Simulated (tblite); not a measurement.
**Geometry relaxation, with input and output: C4H9NOSi (part 1 of 2)**

The run: geometry relaxation of C4H9NOSi, SMILES O=CN1CCC[SiH2]1. Method and program: GFN2-xTB geometry optimisation, gas phase (tblite 0.8.0).

It belongs to a series of runs on one base structure; here: H on N replaced by CHO.

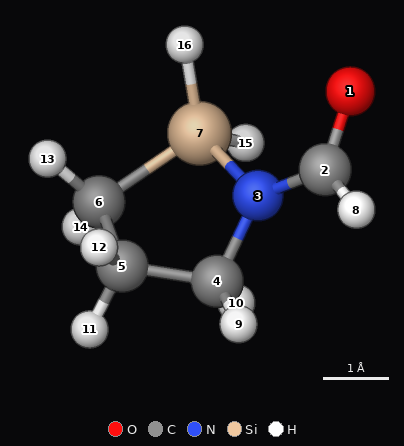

*The starting structure (ball-and-stick view, seen at a tilt; atoms are numbered from 1 in the order of the input).*

Bond lengths as drawn: C–C 1.48 to 1.50 Å, C–H 1.06 to 1.14 Å, C–N 1.39 to 1.48 Å, C–O 1.28 Å, C–Si 1.89 Å, H–Si 1.46 to 1.47 Å and N–Si 1.82 Å.

### Input file
```
{"job": {"kind": "relax", "xc": "GFN2-xTB", "basis": "xTB"}, "charge": 0, "multiplicity": 1}
O      2.834400     0.818900     1.241900
C      2.382700     0.203900     0.211200
N      1.009300     0.234000    -0.021100
C      0.237500    -0.378700    -1.127600
C     -0.966200    -1.017300    -0.500300
C     -1.692400    -0.065300     0.370900
Si    -0.290200     1.076800     0.934900
H      3.084900    -0.312000    -0.392400
H      0.861700    -1.068100    -1.712300
H     -0.133300     0.504300    -1.703000
H     -1.656400    -1.361700    -1.334100
H     -0.667600    -1.926900     0.045300
H     -2.009100    -0.629800     1.303600
H     -2.521700     0.474200    -0.081200
H     -0.428300     2.429900     0.377000
H     -0.052700     1.026900     2.375700
```

The first line tells a small driver script what to run in tblite; the rest is the geometry in Å.

Launched with:
```bash
OMP_NUM_THREADS=1 python <driver script> task.json out
```

### Log
```
step      E/eV     max force
  0    -595.28169    5.334
  1    -595.63508    4.188
  2    -595.76833    1.099
  3    -595.83012    0.899
  4    -595.92848    0.599
  5    -595.95752    0.575
  6    -595.99737    0.442
  7    -596.02155    0.552
  8    -596.04640    0.419
  9    -596.06045    0.282
 10    -596.07020    0.256
 11    -596.07628    0.231
 12    -596.08237    0.199
 13    -596.08849    0.195
 14    -596.09374    0.191
 15    -596.09743    0.177
 16    -596.10054    0.147
 17    -596.10396    0.128
 18    -596.10730    0.149
 19    -596.11028    0.182
 20    -596.11314    0.163
 21    -596.11611    0.138
 22    -596.11881    0.130
 23    -596.12079    0.106
 24    -596.12231    0.091
 25    -596.12410    0.100
 26    -596.12641    0.124
 27    -596.12878    0.132
 28    -596.13066    0.109
 29    -596.13214    0.103
 30    -596.13362    0.107
 31    -596.13532    0.104
 32    -596.13726    0.105
 33    -596.13953    0.111
 34    -596.14247    0.133
 35    -596.14637    0.171
 36    -596.15091    0.200
 37    -596.15531    0.189
 38    -596.15944    0.141
 39    -596.16350    0.147
 40    -596.16754    0.144
 41    -596.17080    0.137
 42    -596.17302    0.110
 43    -596.17491    0.123
 44    -596.17675    0.174
 45    -596.17896    0.124
 46    -596.18114    0.108
 47    -596.18348    0.107
 48    -596.18473    0.135
 49    -596.18663    0.094
 50    -596.18775    0.058
 51    -596.18867    0.060
 52    -596.18955    0.067
 53    -596.19060    0.071
 54    -596.19167    0.077
 55    -596.19262    0.074
 56    -596.19341    0.072
 57    -596.19413    0.058
 58    -596.19480    0.051
 59    -596.19540    0.044
 60    -596.19587    0.044
 61    -596.19622    0.047
 62    -596.19647    0.047
 63    -596.19669    0.038
 64    -596.19691    0.036
 65    -596.19710    0.036
 66    -596.19725    0.025
 67    -596.19736    0.025
 68    -596.19744    0.025
 69    -596.19755    0.032
 70    -596.19769    0.035
 71    -596.19788    0.035
 72    -596.19809    0.035
 73    -596.19827    0.029
 74    -596.19842    0.025
 75    -596.19852    0.026
 76    -596.19861    0.025
 77    -596.19872    0.026
 78    -596.19884    0.025
 79    -596.19894    0.025
 80    -596.19901    0.019
 81    -596.19906    0.016
 82    -596.19909    0.012
 83    -596.19911    0.008
```

### Trajectory as extended XYZ (Å, eV, eV/Å), 14 of the 84 frames kept, from step=0 to step=83
```
16
Properties=species:S:1:pos:R:3:forces:R:3 step=0 energy=-595.28169
O     2.8344    0.8189    1.2419   -1.5090  -1.9210  -3.3510
C     2.3827    0.2039    0.2112   -1.5930   2.8550   4.2140
N     1.0093    0.2340   -0.0211    0.8550  -0.0490   0.2200
C     0.2375   -0.3787   -1.1276    1.0550   1.1460   0.2260
C    -0.9662   -1.0173   -0.5003   -0.9600  -2.1100  -1.9610
C    -1.6924   -0.0653    0.3709    0.0490   0.1590   2.3480
Si   -0.2902    1.0768    0.9349    1.3650   0.3240   0.2350
H     3.0849   -0.3120   -0.3924    0.0470  -0.6450  -0.9820
H     0.8617   -1.0681   -1.7123   -0.2370   0.3140   0.0260
H    -0.1333    0.5043   -1.7030    0.4250  -0.7920  -0.2800
H    -1.6564   -1.3617   -1.3341    0.7010   0.1000   0.6650
H    -0.6676   -1.9269    0.0453   -0.0310   0.3300  -0.0910
H    -2.0091   -0.6298    1.3036   -0.3390   0.7480  -1.1610
H    -2.5217    0.4742   -0.0812    0.0180  -0.3710   0.0480
H    -0.4283    2.4299    0.3770    0.0710  -0.0740   0.0460
H    -0.0527    1.0269    2.3757    0.0820  -0.0120  -0.2030
16
Properties=species:S:1:pos:R:3:forces:R:3 step=6 energy=-595.99737
O     2.7668    0.8192    1.2130   -0.0150   0.0240   0.0380
C     2.2911    0.2383    0.2668   -0.0700   0.0010  -0.1440
N     0.9819    0.2421   -0.0007   -0.4000   0.1830   0.0450
C     0.2697   -0.3594   -1.1080    0.0560  -0.0410  -0.2120
C    -0.9645   -1.0518   -0.5367    0.0090  -0.0340   0.0730
C    -1.6238   -0.0627    0.4305   -0.1950  -0.1240  -0.0150
Si   -0.2054    1.1062    0.9671   -0.3530  -0.1420   0.0720
H     2.9162   -0.3269   -0.4483   -0.0640  -0.1040  -0.0790
H     0.8836   -1.0272   -1.7035    0.3040  -0.2110   0.0880
H    -0.0682    0.4423   -1.7706    0.0060   0.0890  -0.1140
H    -1.6313   -1.3789   -1.3401    0.0620   0.0990   0.0940
H    -0.6591   -1.9317    0.0248    0.1240  -0.1310  -0.0170
H    -2.0859   -0.5905    1.2614    0.1420  -0.0980   0.1400
H    -2.4655    0.4287   -0.0448    0.0700   0.3250  -0.2170
H    -0.4037    2.4311    0.3851    0.1050   0.1270   0.0420
H    -0.0093    1.0301    2.3926    0.2210   0.0360   0.2040
16
Properties=species:S:1:pos:R:3:forces:R:3 step=13 energy=-596.08849
O     2.7342    0.8128    1.1872    0.0850   0.1040   0.1420
C     2.2263    0.2514    0.2474    0.1000   0.0240   0.0240
N     0.9214    0.2951   -0.0110    0.0540   0.0010  -0.0490
C     0.2759   -0.3604   -1.1175   -0.0980  -0.0560  -0.1070
C    -0.9526   -1.0607   -0.5386   -0.0790   0.0120   0.0360
C    -1.6339   -0.0771    0.4299    0.0300   0.0080   0.0090
Si   -0.2457    1.1061    1.0130   -0.0720  -0.0380  -0.0280
H     2.8169   -0.3443   -0.4702    0.0290  -0.0880  -0.1080
H     0.9554   -1.0452   -1.6283    0.0340  -0.0610   0.0730
H    -0.0390    0.4052   -1.8337   -0.0360  -0.0070  -0.0990
H    -1.6308   -1.3781   -1.3335    0.0540  -0.0040   0.0440
H    -0.6190   -1.9484    0.0040   -0.0470   0.0550   0.0040
H    -2.0958   -0.6123    1.2609   -0.0560   0.0500  -0.1540
H    -2.4215    0.4757   -0.0839    0.0120  -0.0890   0.0520
H    -0.3719    2.4459    0.4394   -0.0680   0.1180   0.1040
H     0.0726    1.0436    2.4234    0.0590  -0.0310   0.0550
16
Properties=species:S:1:pos:R:3:forces:R:3 step=19 energy=-596.11028
O     2.7463    0.8202    1.1798   -0.0050  -0.0130  -0.0790
C     2.2317    0.2639    0.2392   -0.0770   0.0020  -0.0270
N     0.9230    0.3310   -0.0331   -0.0010   0.0070  -0.0550
C     0.2794   -0.3624   -1.1275   -0.0310  -0.0670   0.0540
C    -0.9520   -1.0546   -0.5389   -0.0070  -0.0130   0.0230
C    -1.6372   -0.0721    0.4211   -0.0040   0.0480   0.0200
Si   -0.2489    1.1076    1.0220   -0.0080   0.0320  -0.0060
H     2.8063   -0.3584   -0.4801   -0.0110   0.0570   0.0540
H     0.9739   -1.0794   -1.5737   -0.0410   0.0540  -0.0760
H    -0.0395    0.3664   -1.8869    0.1360  -0.1000   0.0690
H    -1.6313   -1.3862   -1.3259    0.0540   0.0180  -0.0140
H    -0.6232   -1.9368    0.0131    0.0090   0.0170   0.0290
H    -2.1310   -0.6179    1.2231    0.0220   0.0450   0.0280
H    -2.4227    0.4757   -0.0969    0.0250   0.0500  -0.0400
H    -0.4011    2.4838    0.5265   -0.0480  -0.0610   0.0770
H     0.1186    1.0284    2.4268   -0.0120  -0.0770  -0.0570
16
Properties=species:S:1:pos:R:3:forces:R:3 step=26 energy=-596.12641
O     2.7461    0.8466    1.1538   -0.0240   0.0010  -0.0930
C     2.2245    0.2819    0.2223   -0.0350   0.0070  -0.0190
N     0.9169    0.3578   -0.0571    0.0270  -0.0570   0.0210
C     0.2836   -0.3844   -1.1246    0.0720   0.0510  -0.0060
C    -0.9540   -1.0541   -0.5262    0.0950  -0.0060  -0.0800
C    -1.6422   -0.0536    0.4084    0.0070   0.0150  -0.0180
Si   -0.2530    1.1035    1.0246    0.0900   0.0680   0.0370
H     2.7926   -0.3592   -0.4870   -0.0130   0.0770   0.0690
H     0.9805   -1.1092   -1.5533    0.0010  -0.0430   0.0520
H    -0.0011    0.3118   -1.9209   -0.0720   0.0250   0.0120
H    -1.6135   -1.3920   -1.3246   -0.0550  -0.0550   0.0220
H    -0.6288   -1.9235    0.0473   -0.0210  -0.0070   0.0030
H    -2.1509   -0.5821    1.2096   -0.0540   0.0100   0.0420
H    -2.4054    0.5045   -0.1286   -0.0260   0.0390  -0.0500
H    -0.4560    2.5030    0.6339    0.0190  -0.0470  -0.0140
H     0.1532    0.9580    2.4110   -0.0120  -0.0770   0.0230
16
Properties=species:S:1:pos:R:3:forces:R:3 step=32 energy=-596.13726
O     2.7415    0.8993    1.1157   -0.0350   0.0840   0.0490
C     2.2189    0.3057    0.2038    0.0750   0.0350  -0.0120
N     0.9117    0.3568   -0.0669    0.0160   0.0380   0.0370
C     0.2875   -0.4004   -1.1267   -0.0130   0.0040   0.0500
C    -0.9544   -1.0537   -0.5240   -0.0370  -0.0270   0.0540
C    -1.6405   -0.0272    0.3880   -0.0360  -0.0350  -0.0150
Si   -0.2375    1.0964    1.0383   -0.0540  -0.0870   0.0090
H     2.7958   -0.3383   -0.4852    0.0400  -0.0400  -0.0790
H     0.9882   -1.1429   -1.5179   -0.0280   0.0250  -0.0540
H     0.0016    0.2833   -1.9333    0.0150  -0.0220  -0.0300
H    -1.6161   -1.4210   -1.3089   -0.0260   0.0330   0.0030
H    -0.6366   -1.9093    0.0716    0.0150  -0.0330   0.0540
H    -2.1754   -0.5281    1.1922   -0.0530  -0.0210  -0.0500
H    -2.3826    0.5389   -0.1734    0.0280   0.0250  -0.0090
H    -0.4803    2.4992    0.7033    0.1020   0.0230  -0.0050
H     0.1707    0.8502    2.4119   -0.0110  -0.0010   0.0000
16
Properties=species:S:1:pos:R:3:forces:R:3 step=38 energy=-596.15944
O     2.7159    1.0419    1.0490    0.0580  -0.0270  -0.0210
C     2.2284    0.3745    0.1670   -0.0820  -0.0020   0.0150
N     0.9127    0.3461   -0.0657   -0.0750  -0.0800  -0.0370
C     0.2824   -0.4305   -1.1077   -0.0380  -0.0740  -0.0880
C    -0.9649   -1.0702   -0.4948   -0.0280   0.0510   0.0190
C    -1.6571    0.0007    0.3592    0.0250   0.0100   0.0400
Si   -0.2246    1.0469    1.0795   -0.0100  -0.0250  -0.0610
H     2.8280   -0.2778   -0.5023   -0.0150   0.1220   0.0160
H     0.9790   -1.1730   -1.5014    0.0320  -0.0950   0.0300
H     0.0023    0.2278   -1.9384   -0.0380   0.0600   0.0480
H    -1.6385   -1.4576   -1.2628    0.1200   0.0010  -0.0070
H    -0.6469   -1.9056    0.1353   -0.0660   0.0850   0.0010
H    -2.2857   -0.4601    1.1190    0.0060   0.0050  -0.0400
H    -2.3173    0.6099   -0.2628    0.0920  -0.0580   0.0260
H    -0.3941    2.4729    0.7855    0.0610  -0.0630   0.1100
H     0.1727    0.6630    2.4301   -0.0420   0.0900  -0.0520
16
Properties=species:S:1:pos:R:3:forces:R:3 step=45 energy=-596.17896
O     2.6730    1.1869    0.9638   -0.0060  -0.0730  -0.0010
C     2.2140    0.4551    0.1165   -0.0270  -0.0090  -0.0180
N     0.8986    0.3198   -0.0698    0.0780  -0.0720  -0.0130
C     0.2789   -0.4879   -1.0953    0.0200   0.0340   0.0030
C    -0.9805   -1.0798   -0.4661    0.0760  -0.0570  -0.0620
C    -1.6641    0.0391    0.3202   -0.0190  -0.0020  -0.0310
Si   -0.2141    0.9848    1.1167    0.0880   0.0870  -0.0090
H     2.8465   -0.1679   -0.5487   -0.0300   0.1150  -0.0200
H     0.9719   -1.2564   -1.4563   -0.0690   0.0530   0.0500
H     0.0052    0.1602   -1.9391    0.0320  -0.0680   0.0150
H    -1.6246   -1.5119   -1.2320   -0.0500   0.0020   0.0040
H    -0.6828   -1.8719    0.2218   -0.0140  -0.0500   0.0120
H    -2.3900   -0.3624    1.0211    0.0000  -0.0220   0.0300
H    -2.2117    0.6838   -0.3637   -0.0500   0.0480  -0.0540
H    -0.2980    2.4352    0.9706   -0.0040  -0.0310   0.0420
H     0.1701    0.4823    2.4289   -0.0260   0.0460   0.0520
```

Run time: the GFN2-xTB geometry optimisation behind this (16 atoms in its input) needed 0.4 s on one thread of Arm Neoverse V2, with a peak memory of 0.18 GiB. The host was shared with other jobs, which can slow a run.
